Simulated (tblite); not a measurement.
**C2H2ClFOZr (SMILES C#[C][Zr]([OH])([F])[Cl]), step by step**

Aim: a structure relaxation (GFN1-xTB), then the harmonic vibrations, then energy and one-electron properties, then the polarisability of C2H2ClFOZr. Input form: a Python script.

Program for the calculation: tblite 0.8.0.

10 further runs of the same task are left out: 4 that didn't finish, 6 set aside as unsound or not needed.

## Step 1: The structure to begin with

The species is C2H2ClFOZr (8 atoms), meant as a singlet with charge 0. As SMILES, `C#[C][Zr]([OH])([F])[Cl]`. Geometry: a GFN2-xTB relaxation, a rough one for these elements and not checked as a minimum. This is one conformer, not always the lowest. The run starts from this shape.

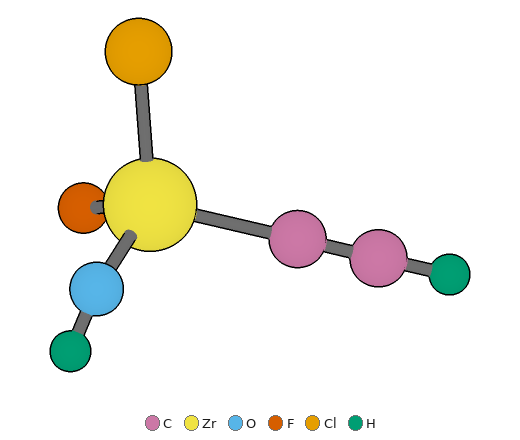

The structure, seen from a chosen angle (carbon pink, zirconium yellow, oxygen blue, fluorine orange, chlorine amber, hydrogen teal).

## Step 2: A structure relaxation at GFN1-xTB (run 1)

start.xyz

```xyz
8

C      1.484700    -1.794240    -0.949560
C      0.864790    -0.866000    -0.482360
Zr    -0.258290     0.849960     0.276900
O     -1.821820     0.297810     1.111840
F     -0.684250     2.001000    -1.133080
Cl     1.099510     2.108000     1.610950
H      2.033700    -2.607040    -1.347260
H     -2.718330     0.010520     0.912560
```

run.py

```python
import json
import numpy as np
from tblite.interface import Calculator
from tblite.interface import symbols_to_numbers
from scipy.optimize import minimize

symbols = list(map(str, np.loadtxt("start.xyz", skiprows=2, usecols=0, dtype=str, ndmin=1)))
numbers = np.array(symbols_to_numbers(symbols))
positions = np.loadtxt("start.xyz", skiprows=2, usecols=(1, 2, 3), ndmin=2) / 0.5291772

calculator = Calculator("GFN1-xTB", numbers, positions, charge=0, uhf=0)
calculator.set("verbosity", 0)
calculator.set("accuracy", 0.1)
last, frames, energies, grads = [None], [], [], []

def fun(x):
    calculator.update(x.reshape(-1, 3))
    last[0] = calculator.singlepoint(last[0])
    return float(last[0].get('energy')), last[0].get('gradient').ravel()

def show(x):
    e, g = fun(x)
    frames.append(x.reshape(-1, 3).tolist())
    energies.append(e)
    grads.append(g.reshape(-1, 3).tolist())
    print(f"{len(energies) - 1:4d} {e:16.9f} {np.abs(g).max():12.3e} {np.linalg.norm(g):12.3e}")

print("step      energy/Eh       max grad     grad norm")
show(positions.ravel())
opt = minimize(fun, positions.ravel(), jac=True, method="BFGS", callback=show, options={"gtol": 0.0001, "maxiter": 500})
print("converged:", opt.success, "-", opt.message)
fun(opt.x)
result = last[0]
final = opt.x.reshape(-1, 3)
print("final geometry (angstrom)")
for s, p in zip(symbols, final * 0.529177210903):
    print(f"{s:<2} {p[0]:12.6f} {p[1]:12.6f} {p[2]:12.6f}")
print(f"E(total): {result.get('energy') * 2625.4996:.8f} kJ/mol")
eps = np.atleast_2d(result.get("orbital-energies")) * 27.211386
occ = np.atleast_2d(result.get("orbital-occupations"))
filled = occ.sum(axis=0) if eps.shape[0] == 1 else occ[0]
homo = np.nonzero(filled > 0.5)[0].max()
print("  MO   occupation   energy/eV")
for i in range(max(0, homo - 4), min(eps.shape[1], homo + 5)):
    print(f"{i + 1:4d} {filled[i]:10.4f} {eps[0, i]:12.4f}")
mu = result.get("dipole") * 2.541746
print(f"|mu|: {np.linalg.norm(mu):.4f} D, components " + " ".join(f"{c:.4f}" for c in mu))
q = result.get("charges")
print("Charges:", " ".join(f"{s}{i + 1}={c:+.4f}" for i, (s, c) in enumerate(zip(symbols, q))))
out = {k: np.asarray(result.get(k)).tolist() for k in ("energy", "gradient", "charges", "dipole", "orbital-energies", "orbital-occupations")}
out.update(symbols=symbols, positions=(positions * 0.529177210903).tolist(), final=final.tolist(), frames=frames, step_energies=energies, grads=grads, success=bool(opt.success))
json.dump(out, open("results.json", "w"))
```

Launch:

```sh
$ python run.py
```

Log:

```text
step      energy/Eh       max grad     grad norm
   0    -20.912539319    1.371e-02    2.926e-02
   1    -20.913226637    9.033e-03    2.089e-02
   2    -20.913647047    1.293e-02    2.528e-02
   3    -20.913847872    4.833e-03    1.019e-02
   4    -20.913931426    4.424e-03    8.569e-03
   5    -20.914088357    3.732e-03    7.564e-03
   6    -20.914367468    2.626e-03    6.648e-03
   7    -20.914760562    4.218e-03    6.838e-03
   8    -20.914876072    3.942e-03    6.183e-03
   9    -20.914911559    2.511e-03    4.700e-03
[... 49 lines of this table left out ...]
  59    -20.915729504    2.441e-04    5.696e-04
  60    -20.915731282    1.833e-04    4.192e-04
  61    -20.915731795    1.021e-04    2.378e-04
  62    -20.915731988    4.928e-05    1.216e-04
converged: True - Optimization terminated successfully.
final geometry (angstrom)
C      1.515159    -1.777926    -0.969012
C      0.870501    -0.840628    -0.547158
Zr    -0.286319     0.868086     0.207446
O     -1.885771     0.294039     0.947366
F     -0.556049     1.955206    -1.225129
Cl     1.033424     2.040407     1.692821
H      2.081610    -2.598907    -1.337805
H     -2.772544     0.059733     1.231460
E(total): -54914.24596762 kJ/mol
  MO   occupation   energy/eV
  13     2.0000     -13.1886
  14     2.0000     -13.1365
  15     2.0000     -12.4473
  16     2.0000     -12.2945
  17     2.0000     -12.2890
  18     0.0000      -9.1862
  19     0.0000      -9.0530
  20     0.0000      -8.3776
  21     0.0000      -8.1391
|mu|: 3.9270 D, components -3.2903 -2.0967 0.4462
Charges: C1=-0.0186 C2=-0.2747 Zr3=+1.3431 O4=-0.6857 F5=-0.4299 Cl6=-0.3626 H7=+0.0483 H8=+0.3800
```

It took 0.62 s on 1 thread of Intel Xeon 6975P-C (Granite Rapids), shared host.

Step by step:

```
step  energy from the first frame kept (eV)  largest force (eV/Å)
   0                                 0.0000                1.0100
   3                                -0.0356                0.2554
   6                                -0.0497                0.1653
   9                                -0.0646                0.1731
  12                                -0.0678                0.1616
  15                                -0.0721                0.1630
  18                                -0.0761                0.1316
  21                                -0.0791                0.1601
  24                                -0.0806                0.0608
  27                                -0.0822                0.1157
  30                                -0.0846                0.0841
  33                                -0.0858                0.0726
  36                                -0.0863                0.0303
  39                                -0.0864                0.0149
  42                                -0.0865                0.0254
  45                                -0.0866                0.0062
  48                                -0.0866                0.0107
  51                                -0.0866                0.0198
  54                                -0.0867                0.0109
  57                                -0.0867                0.0145
  60                                -0.0869                0.0122
  62                                -0.0869                0.0034
```

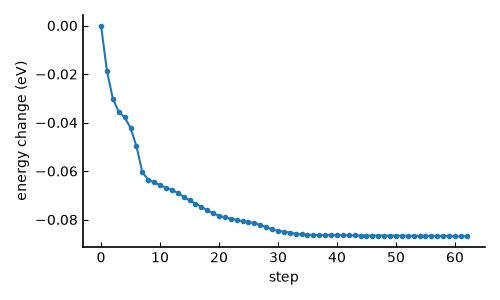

Energy along the run.

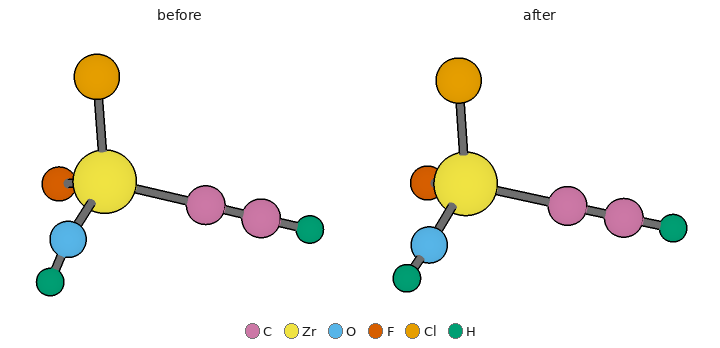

Before and after, at one scale.

After the run. Bond lengths: C1–C2 1.213 Å, C2–Zr3 2.197 Å, Zr3–O4 1.853 Å, Zr3–F5 1.818 Å, Zr3–Cl6 2.307 Å, C1–H7 1.063 Å, O4–H8 0.960 Å. Angles: C1–C2–Zr3 179.5°, C2–Zr3–O4 110.5°, C2–Zr3–F5 105.8°, C2–Zr3–Cl6 108.4°, O4–Zr3–F5 111.8°, O4–Zr3–Cl6 113.2°, F5–Zr3–Cl6 106.8°, C2–C1–H7 179.9°, Zr3–O4–H8 172.2°.

## Step 3: Vibrational wavenumbers at GFN1-xTB (run 2)

start.xyz

```xyz
8

C      1.515159    -1.777926    -0.969012
C      0.870501    -0.840628    -0.547158
Zr    -0.286319     0.868086     0.207446
O     -1.885771     0.294039     0.947366
F     -0.556049     1.955206    -1.225129
Cl     1.033424     2.040407     1.692821
H      2.081610    -2.598907    -1.337805
H     -2.772544     0.059733     1.231460
```

job.py

```python
import json
import numpy as np
from tblite.interface import Calculator
from tblite.interface import symbols_to_numbers
from ase.data import atomic_masses

symbols = list(map(str, np.loadtxt("start.xyz", skiprows=2, usecols=0, dtype=str, ndmin=1)))
numbers = np.array(symbols_to_numbers(symbols))
positions = np.loadtxt("start.xyz", skiprows=2, usecols=(1, 2, 3), ndmin=2) / 0.529177210903

tb = Calculator("GFN1-xTB", numbers, positions, charge=0, uhf=0)
tb.set("verbosity", 0)
tb.set("accuracy", 0.1)
sp = tb.singlepoint()
h = 0.01  # bohr
n = positions.size
H, D = np.zeros((n, n)), np.zeros((n, 3))
for a in range(n):
    g, d = [], []
    for sign in (1, -1):
        x = positions.ravel().copy()
        x[a] += sign * h
        tb.update(x.reshape(-1, 3))
        y = tb.singlepoint()
        g.append(y.get('gradient').ravel())
        d.append(y.get('dipole'))
    H[a], D[a] = (g[0] - g[1]) / (2 * h), (d[0] - d[1]) / (2 * h)
mass = np.repeat(atomic_masses[numbers], 3)
H = (H + H.T) / 2 / np.sqrt(np.outer(mass, mass))
# project out translations and rotations
com = positions - atomic_masses[numbers] @ positions / atomic_masses[numbers].sum()
T = [np.tile(v, len(numbers)) for v in np.eye(3)] + [np.cross(com, v).ravel() for v in np.eye(3)]
U, sv, _ = np.linalg.svd((np.array(T) * np.sqrt(mass)).T)
Q = U[:, (sv > 1e-3 * sv.max()).sum():]
w, V = np.linalg.eigh(Q.T @ H @ Q)
freq = np.sign(w) * np.sqrt(np.abs(w)) * 5140.487
inten = (((Q @ V).T / np.sqrt(mass)) @ D) ** 2
inten = inten.sum(axis=1) * 974.88
print(f"E = {sp.get('energy'):.8f} Eh, max gradient {np.abs(sp.get('gradient')).max():.2e} Eh/bohr")
print("mode   frequency/cm^-1   IR/(km/mol)")
for i, (v, s) in enumerate(zip(freq, inten), 1):
    print(f"{i:4d} {v:14.2f} {s:14.3f}")
zpe = freq[freq > 0].sum() / 2 / 219474.63
print(f"imaginary modes: {(freq < -10).sum()}, zero-point energy {zpe:.6f} Eh = {zpe * 627.5095:.4f} kcal/mol")
out = {k: np.asarray(sp.get(k)).tolist() for k in ("energy", "gradient", "charges", "dipole", "orbital-energies", "orbital-occupations")}
out.update(symbols=symbols, positions=(positions * 0.529177210903).tolist(), frequencies=freq.tolist(), intensities=inten.tolist(), zpe=zpe)
json.dump(out, open("results.json", "w"))
```

Launch:

```sh
$ python job.py
```

Log:

```text
E = -20.91573199 Eh, max gradient 4.88e-05 Eh/bohr
mode   frequency/cm^-1   IR/(km/mol)
   1          58.43          1.960
   2          73.61          2.167
   3         103.48          8.741
   4         122.47         11.028
   5         132.82         18.680
   6         207.00         40.115
   7         213.57         62.331
   8         322.19        313.198
   9         347.28        308.038
  10         387.57         60.634
  11         418.23        145.557
  12         598.74         79.951
  13         679.84        122.107
  14         708.55         19.059
  15         709.34         15.024
  16        2137.30         62.147
  17        3308.14          2.381
  18        3685.02        141.904
imaginary modes: 0, zero-point energy 0.032381 Eh = 20.3193 kcal/mol
```

It took 0.34 s on 1 thread of Intel Xeon 6975P-C (Granite Rapids), shared host.

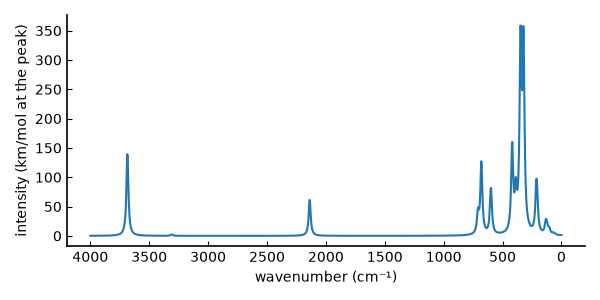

Harmonic infrared spectrum, unscaled, lines broadened by 10 cm⁻¹.

## Step 4: Energy and one-electron properties at GFN1-xTB (run 3)

geom.xyz

```xyz
8
start geometry
C      1.515159    -1.777926    -0.969012
C      0.870501    -0.840628    -0.547158
Zr    -0.286319     0.868086     0.207446
O     -1.885771     0.294039     0.947366
F     -0.556049     1.955206    -1.225129
Cl     1.033424     2.040407     1.692821
H      2.081610    -2.598907    -1.337805
H     -2.772544     0.059733     1.231460
```

run.py

```python
# GFN1-xTB single point with population analysis
import json
import numpy as np
from tblite.interface import Calculator
from tblite.interface import symbols_to_numbers

symbols = list(map(str, np.loadtxt("geom.xyz", skiprows=2, usecols=0, dtype=str, ndmin=1)))
numbers = np.array(symbols_to_numbers(symbols))
positions = np.loadtxt("geom.xyz", skiprows=2, usecols=(1, 2, 3), ndmin=2) / 0.5291772

tb = Calculator("GFN1-xTB", numbers, positions, charge=0, uhf=0)
tb.set("verbosity", 0)
tb.add("bond-orders")
tb.add("molecular-multipoles")
sp = tb.singlepoint()

thr = 0.2
print(f"Total energy: {sp.get('energy'):.8f} Eh")
eps = np.atleast_2d(sp.get("orbital-energies")) * 27.211386
occ = np.atleast_2d(sp.get("orbital-occupations"))
filled = occ.sum(axis=0) if eps.shape[0] == 1 else occ[0]
homo = np.nonzero(filled > 0.5)[0].max()
print(f"HOMO {eps[0, homo]:.4f} eV")
if homo + 1 < eps.shape[1]:
    print(f"LUMO {eps[0, homo + 1]:.4f} eV, gap {eps[0, homo + 1] - eps[0, homo]:.4f} eV")
mu = sp.get("dipole") * 2.541746
print(f"Dipole moment: {np.linalg.norm(mu):.4f} D, components " + " ".join(f"{c:.4f}" for c in mu))
q = sp.get("charges")
print("atom     charge    atomic energy/Eh")
for i, (s, e) in enumerate(zip(symbols, sp.get("energies"))):
    print(f"{s:<2}{i + 1:<3} {q[i]:9.4f} {e:14.6f}")
bo = sp.get("bond-orders")
bo = bo[..., 0] if bo.ndim == 3 else bo
print("Wiberg-Mayer bond orders above {}:".format(thr))
for i in range(len(symbols)):
    for k in range(i):
        if bo[i, k] > thr:
            print(f"  {symbols[k]}{k + 1}-{symbols[i]}{i + 1}  {bo[i, k]:.3f}")
print("traceless quadrupole (xx xy yy xz yz zz, e bohr^2):", np.round(sp.get("quadrupole"), 4))
out = {k: np.asarray(sp.get(k)).tolist() for k in ("energy", "gradient", "charges", "dipole", "orbital-energies", "orbital-occupations", "bond-orders", "energies", "quadrupole")}
out.update(symbols=symbols, positions=(positions * 0.529177210903).tolist())
json.dump(out, open("results.json", "w"))
```

Launch:

```sh
$ python run.py
```

Log:

```text
Total energy: -20.91573199 Eh
HOMO -12.2890 eV
LUMO -9.1861 eV, gap 3.1029 eV
Dipole moment: 3.9270 D, components -3.2903 -2.0967 0.4462
atom     charge    atomic energy/Eh
C 1     -0.0186      -2.065657
C 2     -0.2747      -2.130721
Zr3      1.3432      -1.382361
O 4     -0.6857      -4.825480
F 5     -0.4299      -5.229455
Cl6     -0.3626      -4.342903
H 7      0.0483      -0.519493
H 8      0.3800      -0.419662
Wiberg-Mayer bond orders above 0.2:
  C1-C2  2.862
  C2-Zr3  0.949
  Zr3-O4  1.142
  Zr3-F5  0.982
  Zr3-Cl6  1.065
  C1-H7  0.970
  O4-H8  0.809
traceless quadrupole (xx xy yy xz yz zz, e bohr^2): [ 8.65130e+00 -1.02709e+01 -4.64730e+00 -1.70399e+01  1.28000e-02
 -4.00400e+00]
```

Wall time 0.12 s (1 thread of Intel Xeon 6975P-C (Granite Rapids), shared host).

Atomic charges (e):

```
atom  Mulliken
  C1    -0.019
  C2    -0.275
 Zr3    +1.343
  O4    -0.686
  F5    -0.430
 Cl6    -0.363
  H7    +0.048
  H8    +0.380
```

## Step 5: The polarisability at GFN1-xTB (run 4)

Changes to geom.xyz since step 4:

```diff
@@ -1,3 +1,3 @@
 8
-start geometry
+
 C      1.515159    -1.777926    -0.969012
```

run.py

```python
import json
import numpy as np
from tblite.interface import Calculator
from tblite.library import ffi
from tblite.interface import symbols_to_numbers

symbols = list(map(str, np.loadtxt("geom.xyz", skiprows=2, usecols=0, dtype=str, ndmin=1)))
numbers = np.array(symbols_to_numbers(symbols))
positions = np.loadtxt("geom.xyz", skiprows=2, usecols=(1, 2, 3), ndmin=2) / 0.5291772

def dipole(field):
    tb = Calculator("GFN1-xTB", numbers, positions, charge=0, uhf=0)
    tb.set("verbosity", 0)
    tb.set("accuracy", 0.01)
    tb.add("electric-field", ffi.new("double[3]", list(field)))
    return tb.singlepoint()

F = 0.001  # field step, atomic units
sp = dipole([0.0, 0.0, 0.0])
alpha = np.array([(dipole(F * v).get('dipole') - dipole(-F * v).get('dipole')) / (2 * F) for v in np.eye(3)])
print(f"E = {sp.get('energy'):.8f} Eh")
print("polarizability tensor (bohr^3)")
for row in alpha:
    print("".join(f"{v:12.4f}" for v in row))
w = np.linalg.eigvalsh((alpha + alpha.T) / 2)
print("principal values", np.round(w, 3), " isotropic %.3f" % w.mean())
out = {k: np.asarray(sp.get(k)).tolist() for k in ("energy", "gradient", "charges", "dipole", "orbital-energies", "orbital-occupations")}
out.update(symbols=symbols, positions=(positions * 0.529177210903).tolist(), alpha=alpha.tolist())
json.dump(out, open("results.json", "w"))
```

Launch:

```sh
$ python run.py
```

Log:

```text
E = -20.91573199 Eh
polarizability tensor (bohr^3)
     63.1712     -5.2798     -1.4086
     -5.2806     69.7584     14.8639
     -1.4082     14.8632     57.6420
principal values [47.438 61.897 81.237]  isotropic 63.524
```

Run time: 0.14 s. Hardware: 1 thread of Intel Xeon 6975P-C (Granite Rapids), shared host.

## Step 6: Results

| quantity | value |
| --- | --- |
| run 1, GFN1-xTB: total energy at the end | -20.91573 Eh |
| run 1, GFN1-xTB: dipole moment | 3.93 D |
| run 1, GFN1-xTB: HOMO energy | -12.29 eV |
| run 1, GFN1-xTB: LUMO energy | -9.19 eV |
| run 1, GFN1-xTB: HOMO–LUMO gap | 3.10 eV |
| run 2, GFN1-xTB: largest force on an atom | 0.003 eV/Å |
| run 2, GFN1-xTB: lowest harmonic wavenumber | 58 cm⁻¹ |
| run 2, GFN1-xTB: highest harmonic wavenumber | 3685 cm⁻¹ |
| run 2, GFN1-xTB: zero-point energy | 85.0 kJ/mol |
| run 4, GFN1-xTB: mean static polarisability | 63.5 bohr³ |

**Reading.** The optimisation (run 1, GFN1-xTB) took 62 steps and changed the energy by -0.087 eV. All 18 modes (run 2, GFN1-xTB) are real, so the shape is a minimum at this level. Mulliken charges (run 2, GFN1-xTB) run from -0.69 on O4 to +1.34 on Zr3.
